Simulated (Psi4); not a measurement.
**CHI3 (iodoform): MP2/def2-SVP (core potential)**

Aim: the vertical ionisation energy of CHI3 (iodoform) at MP2/def2-SVP (core potential), from 2 runs. 

The results are computed with Psi4 1.11.

2 further runs of the same task are left out: 2 set aside as unsound or not needed.

### Step 1. The system as given

CHI3 has 5 atoms, charge 0, and is taken as a singlet. SMILES: `IC(I)I`. Geometry: relaxed at PBE0-D4/def2-TZVP.

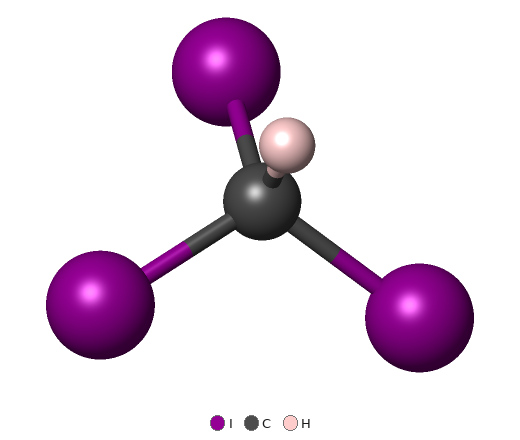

The structure, seen from a chosen angle (iodine purple, carbon dark grey, hydrogen pink).

### Step 2. A single-point energy at MP2/def2-SVP (core potential)

job.py

```python
import psi4

psi4.set_memory(2200000000)
psi4.set_num_threads(1)
psi4.set_output_file('chi3.out', False)

m = psi4.geometry("""
0 1
I
C 1 2.129031
I 2 2.129028 1 112.67587
I 2 2.129035 3 112.67511 1 -128.8588
H 2 1.083333 3 106.03859 4 -115.56958
symmetry c1
""")

psi4.set_options({
    'basis': 'def2-SVP',
    'puream': True,
    'e_convergence': 1e-09,
    'd_convergence': 1e-08,
    'scf_type': 'pk',
    'num_frozen_docc': 13,
    'mp2_type': 'conv',
})

e_tot, wfn = psi4.energy("mp2", molecule=m, return_wfn=True)
print(f'mp2 energy: {e_tot:.10f} Eh')
```

Run with:

```console
$ python job.py
```

chi3.out, shortened:

```text
[...]
    !!!  WARNING: ECP capability is in beta. Please check occupations closely.  !!!
[...]
  Running in c1 symmetry.
[...]
  Nuclear repulsion =  409.762952546906149
[...]
  Multiplicity = 1
[...]
  Nalpha       = 41
  Nbeta        = 41
[...]
    Number of basis functions: 97
[...]
   @RHF iter   1:  -928.13243187432352   -9.88696e+00   5.54904e-03 DIIS/ADIIS
[...]
   @RHF iter  12:  -928.33473751173210   -1.71667e-11   6.89097e-09 DIIS
[...]
    Orbital Energies [Eh]
    ---------------------
    Doubly Occupied:
       1A    -11.378568     2A     -7.755161     3A     -7.755160
       4A     -7.755157     5A     -5.613125     6A     -5.613124
       7A     -5.613118     8A     -5.598551     9A     -5.598545
      10A     -5.598545    11A     -5.598526    12A     -5.598526
      13A     -5.598521    14A     -2.309042    15A     -2.308770
      16A     -2.308769    17A     -2.302599    18A     -2.302598
      19A     -2.302545    20A     -2.302502    21A     -2.302501
      22A     -2.302490    23A     -2.287466    24A     -2.287465
      25A     -2.287465    26A     -2.287459    27A     -2.287458
      28A     -2.287456    29A     -1.056525    30A     -0.906241
      31A     -0.906239    32A     -0.796436    33A     -0.598008
      34A     -0.516262    35A     -0.516260    36A     -0.399761
[...]
  @RHF Final Energy:  -928.33473751173210
   => Energetics <=
    Nuclear Repulsion Energy =            409.7629525469061491
    One-Electron Energy =               -2421.9594297335547708
    Two-Electron Energy =                1083.8617396749166346
    Total Energy =                       -928.3347375117321008
[...]
 Multipole Moments:
 ------------------------------------------------------------------------------------
     Multipole            Electronic (a.u.)      Nuclear  (a.u.)        Total (a.u.)
 ------------------------------------------------------------------------------------
 L = 1.  Multiply by 2.5417464519 to convert [e a0] to [Debye]
 Dipole X            :          5.3103953           -5.5368901           -0.2264949
 Dipole Y            :         -2.5411217            2.6494869            0.1083652
 Dipole Z            :         -1.6921178            1.7642870            0.0721692
 Magnitude           :                                                    0.2612496
[...]
	SCS-MP2 Total Energy (a.u.)        :  -928.81209831407648
	SOS-MP2 Total Energy (a.u.)        :  -928.76233274075810
	SCSN-MP2 Total Energy (a.u.)       :  -928.59749973885368
[...]
	SOS-PI-MP2 Total Energy (a.u.)     :  -928.83359861226245
[...]
	MP2 Total Energy (a.u.)            :  -928.84036358920923
[...]
```

The script printed:

```text
mp2 energy: -928.8403635892 Eh
```

It took 7.8 s on 1 thread of Intel Xeon 6975P-C (Granite Rapids), shared host; peak memory 0.58 GiB.

### Step 3. The doublet cation at the same level

calc.in

```
memory 2200 mb

molecule system {
  1 2
  I     -0.690200     1.377780     1.420020
  C      0.062300     0.080160    -0.090840
  I      1.554280    -1.251560     0.639420
  I     -1.484120    -0.923940    -1.155340
  H      0.557720     0.717560    -0.813260
  symmetry c1
  no_reorient
  no_com
}

set reference uhf
set puream true
set e_convergence 1e-09
set d_convergence 1e-08
set scf_type pk
set num_frozen_docc 13
set mp2_type conv
set maxiter 100

e_tot, wfn = energy("mp2/def2-SVP", return_wfn=True)
print_variables()
```

Run with:

```console
$ psi4 calc.in calc.out -n 1
```

calc.out, shortened:

```text
[...]
    !!!  WARNING: ECP capability is in beta. Please check occupations closely.  !!!
[...]
  Running in c1 symmetry.
[...]
  Nuclear repulsion =  409.762913653154385
[...]
  Multiplicity = 2
[...]
  Nalpha       = 41
  Nbeta        = 40
[...]
    Number of basis functions: 97
[...]
   @UHF iter   1:  -927.86015757104678   -9.62555e+00   4.50980e-03 ADIIS/DIIS
[...]
   @UHF iter  32:  -927.99407721249349    1.43245e-11   7.68117e-09 DIIS
[...]
   @S^2 Observed:                7.641499897E-01
[...]
  @UHF Final Energy:  -927.99407721249349
   => Energetics <=
    Nuclear Repulsion Energy =            409.7629136531543850
    One-Electron Energy =               -2405.1651053276518724
    Two-Electron Energy =                1067.4081144620040504
    Total Energy =                       -927.9940772124934938
  UHF NO Occupations:
  HONO-2 :   39  A 1.9972746
  HONO-1 :   40  A 1.9972740
[...]
 Multipole Moments:
 ------------------------------------------------------------------------------------
     Multipole            Electronic (a.u.)      Nuclear  (a.u.)        Total (a.u.)
 ------------------------------------------------------------------------------------
 L = 1.  Multiply by 2.5417464519 to convert [e a0] to [Debye]
 Dipole X            :         27.2926678          -27.5323270           -0.2396592
 Dipole Y            :         35.1137360          -35.4219336           -0.3081976
 Dipole Z            :        -39.7962999           40.1457198            0.3494198
 Magnitude           :                                                    0.5239432
[...]
	SCS-MP2 Total Energy (a.u.)        :  -928.47634694410317
	SOS-MP2 Total Energy (a.u.)        :  -928.42515734491076
	SCSN-MP2 Total Energy (a.u.)       :  -928.26435829622972
[...]
	SOS-PI-MP2 Total Energy (a.u.)     :  -928.49700403364693
[...]
	MP2 Total Energy (a.u.)            :  -928.50687945375194
[...]
```

Wall time 10 s (1 thread of Intel Xeon 6975P-C (Granite Rapids), shared host); peak memory 0.58 GiB.

### Step 4. What came out

Level: MP2/def2-SVP (core potential), 13 core orbitals frozen.

```
                                                                  quantity          value
                                                singlet CHI3: total energy  -928.84036 Eh
                         singlet CHI3: HOMO energy (Hartree–Fock orbitals)       -9.68 eV
                         singlet CHI3: LUMO energy (Hartree–Fock orbitals)        0.76 eV
                       singlet CHI3: HOMO–LUMO gap (Hartree–Fock orbitals)       10.44 eV
                singlet CHI3: correlation energy (13 core orbitals frozen)     -505.6 mEh
                                              doublet cation: total energy  -928.50688 Eh
doublet cation: HOMO energy (Hartree–Fock orbitals) (highest over α and β)      -13.97 eV
 doublet cation: LUMO energy (Hartree–Fock orbitals) (lowest over α and β)       -8.86 eV
              doublet cation: correlation energy (13 core orbitals frozen)     -512.8 mEh
                         doublet cation: ⟨S²⟩ of the reference determinant          0.764
                        vertical ionisation energy (to the doublet cation)       9.075 eV
```

The vertical ionisation energy comes to 9.07 eV (876 kJ/mol).
